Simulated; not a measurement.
# Relaxation around an O interstitial in SiO₂

An O interstitial in SiO₂, a crystal with space group P4₂/mnm: neutral, in a supercell of 97 atoms whose total spin moment was set to 2 μB. The atoms were relaxed with r²SCAN.

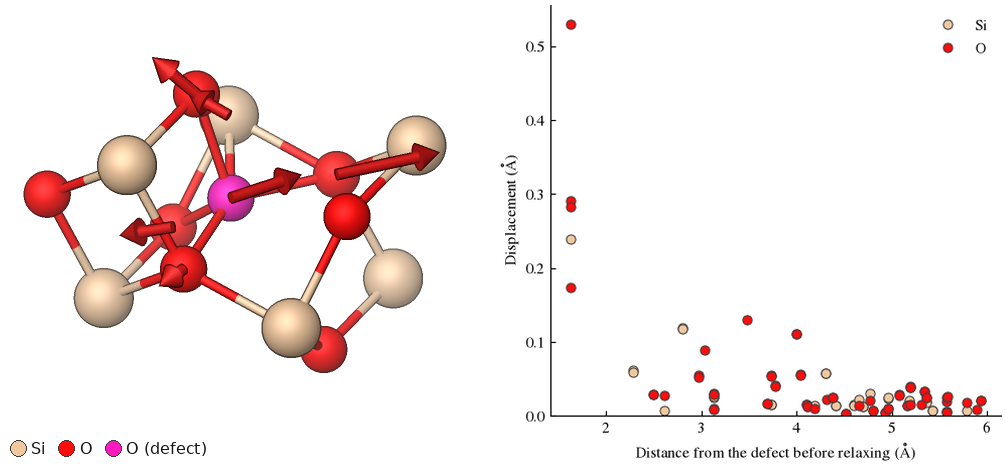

Left: the surroundings of the defect before relaxing, with arrows 3 times as long as the displacements. Right: how far each other atom moves.

The nearest neighbours of the O atom are four O and one Si. Their distance from it grows from 1.63 to 1.91 Å on average. They don't all do so alike: afterwards they lie between 1.65 and 2.14 Å away. O itself leaves the site's centre by 0.40 Å. The largest displacement of another atom is 0.53 Å; beyond 5.0 Å, half the shortest distance between a defect and its periodic image, no atom moves by more than 0.04 Å.

Measured cost: 11 min on 4 threads of Arm Neoverse V2, shared host (relaxation of atoms, r2SCAN, spin-polarised, Si32O65, 97 atoms, k-mesh 1×1×1, cutoff 500 eV).
